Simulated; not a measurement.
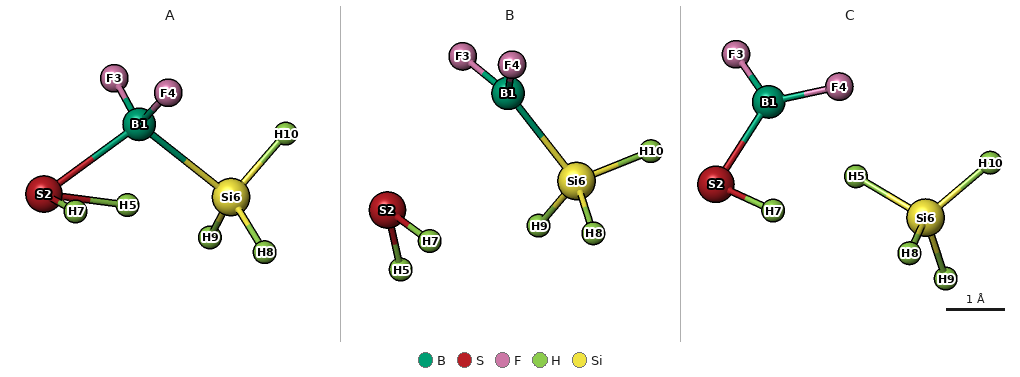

Three geometries of BSiH5SF2: a saddle point and the two minima that it joins, in shuffled order. The picture is a ball-and-stick view, seen at a tilt. Sticks join atoms that are closer than about 1.2 times the sum of their covalent radii (a little more with hydrogen).

Stationary points at PBE0-D4/def2-TZVP, single-point energies with CCSD(T)/CBS, B3LYP-D4, wB97M-V (def2-TZVPP where no basis is named). The energies are electronic, without zero-point or thermal terms, and both ends are the minima reached downhill from the saddle, with any fragments still in contact. CCSD(T)/CBS stands for a frozen-core estimate: MP2 correlation extrapolated from def2-TZVPP and def2-QZVPP, CCSD(T) minus MP2 from the smaller set.

**Identify the saddle point and describe the reaction.**

Frame A is the saddle point. Counted by bonded pieces, C holds BHSF₂ + SiH₄ and B holds H₂S + SiBH₃F₂. From C over the saddle to B, bonds form: B1–Si6 (3.82 → 2.21 → 2.03 Å), S2–H5 (3.71 → 1.61 → 1.34 Å). Bonds break: B1–S2 (1.80 → 2.13 → 3.04 Å), H5–Si6 (1.49 → 1.95 → 3.48 Å). The saddle has one imaginary mode, 933i cm⁻¹. With CCSD(T)/CBS the barrier is 50.9 kcal/mol from C and 33.2 kcal/mol from B, and B lies 17.7 kcal/mol above C.

```tsv
level	barrier from C (kcal/mol)	barrier from B (kcal/mol)	B less C (kcal/mol)
CCSD(T)/CBS	50.9	33.2	17.7
B3LYP-D4	48.9	31.6	17.3
wB97M-V	51.0	33.0	17.9
```

Against CCSD(T)/CBS, wB97M-V comes closest on the barrier from C (+0.0 kcal/mol) and B3LYP-D4 misses most (−2.0 kcal/mol).

Limits of the set-up: the start holds two separate molecules, 3.0 Å apart at their closest, whose relative position is a soft coordinate.

Wall-clock times with 10 atoms in the input, where recorded: B3LYP-D4/def2-TZVPP (3 runs), 2.3 to 2.4 s each; wB97M-V/def2-TZVPP (3 runs), 7.5 to 8 s each; PBE0-D4/def2-TZVP vibrational analysis (3 runs), 1.8 to 2 min each. They ran on 4 threads of Arm Neoverse V2. Launch command: `dft run in.yaml --threads 4 --pin off --events-out ev --progress --plain --max-ram 9574MiB`. Each time covers all that its run computed. The hosts were shared with other jobs. The program was a development build.
